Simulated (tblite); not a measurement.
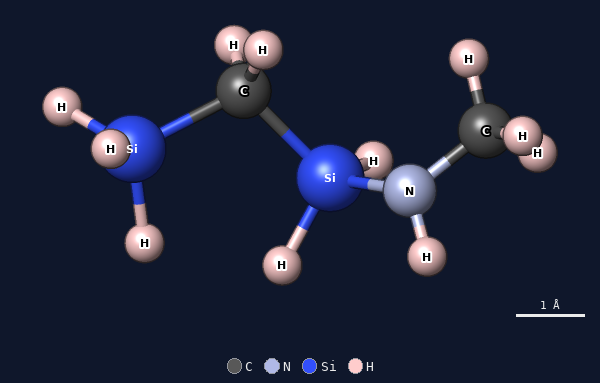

*The starting structure (ball-and-stick view, seen at a tilt).*

Bond lengths as drawn: C–H 1.10 to 1.13 Å, C–N 1.43 Å, C–Si 1.84 to 1.87 Å, H–N 1.03 Å, H–Si 1.46 to 1.48 Å and N–Si 1.78 Å.

**Run report: C2H11NSi2, geometry relaxation (part 1 of 4)**

System: C2H11NSi2.
Method: GFN2-xTB geometry optimisation, gas phase (tblite 0.8.0).

It belongs to a series of runs on one base structure; here: constitutional isomer.

Output
```
step      E/eV     max force
  0    -442.30620    2.292
  1    -442.49498    0.754
  2    -442.53845    0.525
  3    -442.59049    0.549
  4    -442.61384    0.387
  5    -442.63220    0.360
  6    -442.64823    0.312
  7    -442.66424    0.381
  8    -442.67812    0.336
  9    -442.68884    0.204
 10    -442.69641    0.247
 11    -442.70226    0.237
 12    -442.70825    0.261
 13    -442.71479    0.228
 14    -442.72140    0.216
 15    -442.72790    0.246
 16    -442.73386    0.261
 17    -442.73847    0.176
 18    -442.74176    0.143
 19    -442.74409    0.136
 20    -442.74584    0.100
 21    -442.74723    0.087
 22    -442.74833    0.074
 23    -442.74927    0.081
 24    -442.75025    0.075
 25    -442.75132    0.090
 26    -442.75236    0.076
 27    -442.75325    0.076
 28    -442.75403    0.069
 29    -442.75486    0.072
 30    -442.75590    0.090
 31    -442.75716    0.084
 32    -442.75858    0.100
 33    -442.76015    0.108
 34    -442.76181    0.102
 35    -442.76342    0.087
 36    -442.76485    0.097
 37    -442.76630    0.096
 38    -442.76809    0.095
 39    -442.77027    0.108
 40    -442.77255    0.118
 41    -442.77487    0.111
 42    -442.77712    0.099
 43    -442.77896    0.105
 44    -442.78100    0.107
 45    -442.78362    0.139
 46    -442.78623    0.135
 47    -442.78804    0.146
 48    -442.78959    0.130
 49    -442.79083    0.082
 50    -442.79270    0.079
 51    -442.79439    0.078
 52    -442.79636    0.095
 53    -442.79767    0.098
 54    -442.79891    0.084
 55    -442.80042    0.086
 56    -442.80243    0.122
 57    -442.80430    0.106
 58    -442.80551    0.070
 59    -442.80622    0.068
 60    -442.80685    0.078
 61    -442.80773    0.077
 62    -442.80862    0.060
 63    -442.80924    0.055
 64    -442.80976    0.048
 65    -442.81031    0.048
 66    -442.81100    0.064
 67    -442.81161    0.058
 68    -442.81203    0.053
 69    -442.81236    0.046
 70    -442.81282    0.056
 71    -442.81354    0.064
 72    -442.81437    0.067
 73    -442.81509    0.062
 74    -442.81573    0.075
 75    -442.81658    0.083
 76    -442.81810    0.115
 77    -442.82011    0.133
 78    -442.82242    0.113
 79    -442.82402    0.079
 80    -442.82520    0.094
 81    -442.82591    0.089
 82    -442.82731    0.080
 83    -442.82856    0.078
 84    -442.82939    0.067
 85    -442.82991    0.057
 86    -442.83041    0.062
 87    -442.83096    0.060
 88    -442.83146    0.060
 89    -442.83200    0.050
 90    -442.83254    0.046
 91    -442.83297    0.039
 92    -442.83328    0.040
 93    -442.83352    0.036
 94    -442.83377    0.041
 95    -442.83411    0.052
 96    -442.83464    0.067
 97    -442.83535    0.065
 98    -442.83609    0.058
 99    -442.83667    0.058
100    -442.83708    0.048
101    -442.83743    0.047
102    -442.83774    0.032
103    -442.83798    0.028
104    -442.83814    0.031
105    -442.83826    0.036
106    -442.83840    0.036
107    -442.83858    0.028
108    -442.83889    0.030
109    -442.83901    0.029
110    -442.83912    0.017
111    -442.83916    0.012
112    -442.83918    0.011
113    -442.83920    0.010
114    -442.83924    0.015
115    -442.83929    0.019
116    -442.83936    0.025
117    -442.83944    0.031
118    -442.83952    0.025
119    -442.83959    0.017
120    -442.83964    0.013
121    -442.83967    0.014
122    -442.83971    0.020
123    -442.83977    0.020
124    -442.83985    0.020
125    -442.83993    0.019
126    -442.83998    0.015
127    -442.84002    0.018
128    -442.84008    0.018
129    -442.84018    0.022
130    -442.84030    0.030
131    -442.84041    0.027
132    -442.84052    0.029
133    -442.84065    0.030
134    -442.84082    0.038
135    -442.84102    0.041
136    -442.84122    0.037
137    -442.84141    0.031
138    -442.84158    0.029
139    -442.84173    0.030
140    -442.84186    0.033
141    -442.84196    0.024
142    -442.84193    0.056
143    -442.84208    0.016
144    -442.84213    0.015
145    -442.84221    0.019
146    -442.84224    0.016
147    -442.84227    0.010
148    -442.84230    0.011
149    -442.84232    0.012
150    -442.84235    0.013
151    -442.84239    0.014
152    -442.84242    0.016
153    -442.84246    0.015
154    -442.84251    0.012
155    -442.84255    0.013
156    -442.84260    0.018
157    -442.84266    0.022
158    -442.84273    0.023
159    -442.84281    0.021
160    -442.84291    0.024
161    -442.84301    0.028
162    -442.84315    0.029
163    -442.84338    0.044
164    -442.84371    0.104
165    -442.84416    0.110
166    -442.84539    0.074
167    -442.84889    0.185
168    -442.84924    0.276
169    -442.85269    0.207
170    -442.85463    0.101
171    -442.85218    0.349
172    -442.85841    0.096
173    -442.86006    0.127
174    -442.86146    0.240
175    -442.86431    0.192
176    -442.86415    0.161
177    -442.86863    0.096
178    -442.86513    0.287
179    -442.87163    0.103
180    -442.87316    0.105
181    -442.87645    0.186
182    -442.87872    0.095
183    -442.87970    0.082
184    -442.88174    0.095
185    -442.88340    0.112
186    -442.88521    0.108
187    -442.88633    0.154
188    -442.88757    0.121
189    -442.88916    0.083
190    -442.89045    0.134
191    -442.89182    0.062
192    -442.89264    0.107
193    -442.89325    0.060
194    -442.89357    0.030
195    -442.89383    0.037
196    -442.89406    0.044
197    -442.89430    0.025
198    -442.89444    0.033
199    -442.89455    0.036
200    -442.89461    0.024
201    -442.89465    0.023
202    -442.89467    0.012
203    -442.89469    0.009
```

Trajectory as extended XYZ (Å, eV, eV/Å), 51 of the 204 frames kept, from step=0 to step=203
```
16
Properties=species:S:1:pos:R:3:forces:R:3 step=0 energy=-442.30620
C    -2.5951   -0.1335    0.5672   -2.0650   0.9520   0.2850
N    -1.5446    0.7111    0.0785    1.5810  -0.7100  -0.6780
Si   -0.1352   -0.1691   -0.5583   -1.5760   0.7150  -1.1280
C     1.1190   -0.6270    0.7058    0.1410  -0.5760   1.8430
Si    2.6528    0.4054    0.4127    0.4330   0.5290  -0.1050
H    -3.3158    0.5358    1.1213    0.4500  -0.5580  -0.2000
H    -3.2236   -0.5712   -0.2527    0.6050  -0.1080   0.5150
H    -2.2861   -0.9051    1.2851    0.2540   0.2970  -0.5890
H    -1.8706    1.4705   -0.5287   -0.0130  -0.5920   0.4690
H     0.5267    0.7460   -1.5120   -0.5240  -0.0470  -0.0410
H    -0.5135   -1.3818   -1.3181   -0.0510   0.0740   0.0500
H     1.4425   -1.6819    0.6333   -0.5330   0.4280   0.2110
H     0.6874   -0.4356    1.7349    0.6370  -0.4510  -0.9570
H     3.8464   -0.4389    0.4075    0.0720   0.0360   0.0860
H     2.5010    1.0062   -0.9259    0.4430   0.0080   0.2180
H     2.7011    1.4778    1.4056    0.1460   0.0040   0.0210
16
Properties=species:S:1:pos:R:3:forces:R:3 step=4 energy=-442.61384
C    -2.6426   -0.0931    0.5722    0.0670  -0.1530  -0.0080
N    -1.5247    0.6562    0.0560   -0.0110   0.0810   0.0400
Si   -0.1668   -0.1684   -0.6062    0.1960  -0.1990   0.1530
C     1.1173   -0.6219    0.7268   -0.0430   0.0630  -0.2270
Si    2.6689    0.4239    0.4184    0.0070  -0.0760   0.0930
H    -3.3201    0.5397    1.1356   -0.0750   0.1810   0.0580
H    -3.1936   -0.5855   -0.2270   -0.2650  -0.0790  -0.1310
H    -2.2731   -0.8683    1.2282    0.1230  -0.1700   0.2160
H    -1.8633    1.4297   -0.4903    0.0140   0.2030  -0.0720
H     0.4731    0.7547   -1.5313   -0.2640   0.1560  -0.2360
H    -0.5252   -1.3873   -1.3241   -0.1030  -0.2190  -0.1630
H     1.3953   -1.6714    0.6565   -0.1340  -0.0410  -0.0160
H     0.7196   -0.4684    1.7234    0.0040   0.0330   0.1180
H     3.8566   -0.4324    0.4179    0.0620   0.0520   0.1020
H     2.5501    1.0139   -0.9141    0.2840   0.0960   0.0000
H     2.7209    1.4874    1.4141    0.1370   0.0720   0.0740
16
Properties=species:S:1:pos:R:3:forces:R:3 step=8 energy=-442.67812
C    -2.6520   -0.1028    0.5762    0.0210   0.0170   0.0020
N    -1.5279    0.6399    0.0460   -0.0570  -0.0520  -0.0880
Si   -0.1665   -0.1953   -0.6254   -0.2370   0.1390  -0.1550
C     1.1135   -0.6138    0.7145    0.0070  -0.0400   0.0600
Si    2.6812    0.4264    0.4363    0.0470   0.0350  -0.0280
H    -3.3218    0.5619    1.1424    0.2050  -0.2270  -0.1380
H    -3.2268   -0.5999   -0.2230    0.0080   0.1020   0.2200
H    -2.2526   -0.8735    1.2365   -0.1690   0.0590   0.0180
H    -1.8496    1.4413   -0.4793    0.0340  -0.0410   0.0320
H     0.3803    0.7806   -1.5841   -0.1340  -0.1320   0.0190
H    -0.5486   -1.4271   -1.3550    0.0570   0.1010   0.0710
H     1.3469   -1.6752    0.6604    0.1230  -0.0350  -0.1070
H     0.7374   -0.4724    1.7288   -0.0760   0.1660  -0.1180
H     3.8772   -0.4195    0.4501    0.0290  -0.0090   0.1330
H     2.6402    1.0366   -0.9001    0.1000   0.0070   0.0940
H     2.7616    1.5018    1.4319    0.0420  -0.0900  -0.0150
16
Properties=species:S:1:pos:R:3:forces:R:3 step=12 energy=-442.70825
C    -2.6476   -0.1106    0.5774   -0.0640   0.0140   0.0480
N    -1.5385    0.6246    0.0277    0.0230  -0.0060   0.0110
Si   -0.1870   -0.1983   -0.6481    0.1670  -0.0480   0.0580
C     1.1096   -0.6109    0.6980    0.0220   0.0700  -0.1330
Si    2.6936    0.4244    0.4444    0.0050  -0.0610   0.0060
H    -3.2997    0.5508    1.1369   -0.1090   0.1560   0.1790
H    -3.2518   -0.5982   -0.1921   -0.0390  -0.1000  -0.0790
H    -2.2679   -0.8737    1.2504    0.0290  -0.0650   0.0200
H    -1.8426    1.4468   -0.4701   -0.0930  -0.0020   0.0140
H     0.3076    0.7760   -1.6187    0.0680   0.0080  -0.0930
H    -0.5526   -1.4341   -1.3612    0.0050  -0.0240   0.0080
H     1.3441   -1.6765    0.6429    0.0590   0.1200  -0.0140
H     0.7295   -0.4425    1.7081   -0.0600   0.0340  -0.1550
H     3.8940   -0.4150    0.4970   -0.0020  -0.0510   0.1070
H     2.7095    1.0528   -0.8787    0.0050   0.0060  -0.0130
H     2.7922    1.4933    1.4422   -0.0170  -0.0520   0.0370
16
Properties=species:S:1:pos:R:3:forces:R:3 step=16 energy=-442.73386
C    -2.6632   -0.1127    0.5934   -0.0400  -0.0410   0.0500
N    -1.5511    0.6007    0.0113   -0.0640   0.0120   0.0830
Si   -0.1852   -0.1998   -0.6736   -0.1880   0.0860  -0.1590
C     1.1172   -0.5877    0.6508    0.0590   0.0430   0.0400
Si    2.7176    0.4144    0.4514    0.1360   0.1200   0.0030
H    -3.2953    0.5678    1.1720    0.0580  -0.0670  -0.0730
H    -3.2803   -0.6142   -0.1655   -0.0180   0.0930   0.0660
H    -2.2837   -0.8824    1.2631    0.0390   0.0120   0.0150
H    -1.8598    1.4417   -0.4525   -0.0180  -0.0490  -0.0130
H     0.2545    0.7666   -1.6779    0.1270   0.0310  -0.0570
H    -0.5519   -1.4449   -1.3610   -0.0110  -0.0990  -0.0310
H     1.3633   -1.6477    0.6185   -0.0130  -0.0250   0.0010
H     0.7016   -0.3983    1.6398    0.0030  -0.0200   0.0150
H     3.9097   -0.4287    0.5797   -0.0230  -0.0850   0.0210
H     2.7825    1.0682   -0.8571    0.0050  -0.0360  -0.0410
H     2.8165    1.4659    1.4639   -0.0530   0.0250   0.0790
16
Properties=species:S:1:pos:R:3:forces:R:3 step=20 energy=-442.74584
C    -2.6705   -0.1193    0.6069    0.0640   0.0080  -0.0120
N    -1.5618    0.5934    0.0157    0.0580   0.0030  -0.0460
Si   -0.2010   -0.1931   -0.7016    0.0880  -0.0430   0.0200
C     1.1244   -0.5683    0.6263   -0.0540   0.0240  -0.0470
Si    2.7429    0.4238    0.4569   -0.0790  -0.0220   0.0290
H    -3.2901    0.5682    1.1829   -0.0130  -0.0150   0.0420
H    -3.2991   -0.6092   -0.1461   -0.0380   0.0030   0.0190
H    -2.2838   -0.8870    1.2732    0.0120  -0.0160   0.0190
H    -1.8756    1.4323   -0.4476   -0.0440  -0.0080  -0.0140
H     0.2569    0.7665   -1.7125    0.0210  -0.0320   0.0230
H    -0.5536   -1.4626   -1.3651   -0.0170   0.0330  -0.0060
H     1.3699   -1.6320    0.6066   -0.0430   0.0630  -0.0410
H     0.6912   -0.3818    1.6099    0.0520   0.0040  -0.0030
H     3.9118   -0.4503    0.6191   -0.0380  -0.0130  -0.0140
H     2.8143    1.0683   -0.8569    0.0480  -0.0270   0.0010
H     2.8167    1.4598    1.4886   -0.0180   0.0370   0.0290
16
Properties=species:S:1:pos:R:3:forces:R:3 step=24 energy=-442.75025
C    -2.6642   -0.1212    0.6120   -0.0270  -0.0080   0.0210
N    -1.5592    0.5901    0.0090   -0.0630  -0.0090  -0.0050
Si   -0.1985   -0.1947   -0.7132   -0.0620   0.0340   0.0030
C     1.1203   -0.5553    0.6124    0.0250  -0.0060   0.0490
Si    2.7419    0.4277    0.4647    0.0240   0.0290  -0.0030
H    -3.2847    0.5632    1.1943    0.0680   0.0120   0.0290
H    -3.3112   -0.6049   -0.1315    0.0440  -0.0130   0.0110
H    -2.2802   -0.8908    1.2792    0.0330   0.0010  -0.0320
H    -1.8892    1.4254   -0.4500    0.0180  -0.0100  -0.0390
H     0.2635    0.7600   -1.7232    0.0190   0.0000  -0.0130
H    -0.5581   -1.4642   -1.3692   -0.0090   0.0090  -0.0190
H     1.3638   -1.6165    0.5914    0.0010  -0.0400  -0.0360
H     0.6960   -0.3733    1.5987   -0.0310   0.0160   0.0360
H     3.9013   -0.4611    0.6328   -0.0550   0.0160   0.0040
H     2.8390    1.0614   -0.8542    0.0340  -0.0130   0.0330
H     2.8120    1.4632    1.5028   -0.0190  -0.0150  -0.0370
16
Properties=species:S:1:pos:R:3:forces:R:3 step=28 energy=-442.75403
C    -2.6620   -0.1249    0.6217    0.0270   0.0080  -0.0060
N    -1.5688    0.5846   -0.0024    0.0180   0.0310  -0.0060
Si   -0.2049   -0.1914   -0.7233    0.0160   0.0000   0.0050
C     1.1174   -0.5439    0.6059   -0.0530  -0.0180  -0.0200
Si    2.7420    0.4345    0.4728   -0.0290  -0.0360  -0.0150
H    -3.2635    0.5633    1.2175    0.0120  -0.0010   0.0280
H    -3.3176   -0.6067   -0.1133   -0.0220  -0.0150   0.0170
H    -2.2663   -0.8964    1.2789    0.0420  -0.0050  -0.0170
H    -1.9004    1.4176   -0.4628   -0.0240   0.0060  -0.0350
H     0.2673    0.7529   -1.7395   -0.0110   0.0070   0.0070
H    -0.5659   -1.4629   -1.3793    0.0080   0.0270   0.0040
H     1.3557   -1.6070    0.5672    0.0130   0.0080   0.0450
H     0.6937   -0.3613    1.5936   -0.0300  -0.0490  -0.0060
H     3.8808   -0.4695    0.6524    0.0430  -0.0370   0.0390
H     2.8802    1.0545   -0.8440    0.0030   0.0410  -0.0390
H     2.8049    1.4656    1.5104   -0.0160   0.0350  -0.0010
16
Properties=species:S:1:pos:R:3:forces:R:3 step=32 energy=-442.75858
C    -2.6499   -0.1252    0.6301    0.0250   0.0090   0.0090
N    -1.5758    0.5935   -0.0157    0.0260   0.0250  -0.0290
Si   -0.2101   -0.1830   -0.7285    0.0340   0.0020  -0.0360
C     1.1010   -0.5412    0.6035    0.0950   0.0050   0.0310
Si    2.7329    0.4334    0.4743    0.0340   0.0160   0.0120
H    -3.2316    0.5596    1.2511   -0.0110  -0.0530  -0.0100
H    -3.3224   -0.6113   -0.0887   -0.0110   0.0570   0.0380
H    -2.2310   -0.9019    1.2669    0.0400   0.0190   0.0050
H    -1.9206    1.4101   -0.4957   -0.0530   0.0010  -0.0090
H     0.2809    0.7489   -1.7456   -0.0260   0.0410   0.0030
H    -0.5709   -1.4485   -1.3889   -0.0060  -0.0390  -0.0210
H     1.3515   -1.6011    0.5583   -0.0270  -0.0170   0.0290
H     0.6786   -0.3711    1.5949   -0.0180  -0.0270  -0.0440
H     3.8636   -0.4873    0.6771   -0.0480   0.0540   0.0270
H     2.9125    1.0556   -0.8444   -0.0440  -0.0380   0.0700
H     2.7838    1.4786    1.5075   -0.0100  -0.0540  -0.0740
16
Properties=species:S:1:pos:R:3:forces:R:3 step=37 energy=-442.76630
C    -2.6191   -0.1235    0.6489   -0.0040  -0.0050   0.0210
N    -1.5859    0.6049   -0.0514   -0.0030  -0.0190  -0.0030
Si   -0.2123   -0.1718   -0.7539   -0.0020   0.0010  -0.0250
C     1.0930   -0.5347    0.5898   -0.0710  -0.0510  -0.0400
Si    2.7302    0.4308    0.4849   -0.0660  -0.0400   0.0250
H    -3.1775    0.5407    1.3108    0.0410   0.0540   0.0270
H    -3.3377   -0.6002   -0.0287    0.0290  -0.0050  -0.0360
H    -2.1599   -0.9037    1.2509    0.0320  -0.0080   0.0110
H    -1.9723    1.3929   -0.5484    0.0050  -0.0180  -0.0090
H     0.2784    0.7601   -1.7710   -0.0200   0.0360   0.0180
H    -0.5805   -1.4405   -1.4132    0.0300   0.0050   0.0020
H     1.3367   -1.5964    0.5460   -0.0020  -0.0230  -0.0260
H     0.6466   -0.3821    1.5736    0.0340   0.0570  -0.0250
H     3.8297   -0.5027    0.7465    0.0570  -0.0010   0.0260
H     2.9697    1.0471   -0.8218   -0.0580  -0.0470  -0.0310
H     2.7534    1.4880    1.4932   -0.0030   0.0650   0.0660
```

The GFN2-xTB geometry optimisation behind this (16 atoms in its input) took 0.97 s of wall time on one thread of Arm Neoverse V2, with a peak memory of 0.18 GiB. The host was shared with other jobs, which can slow a run.
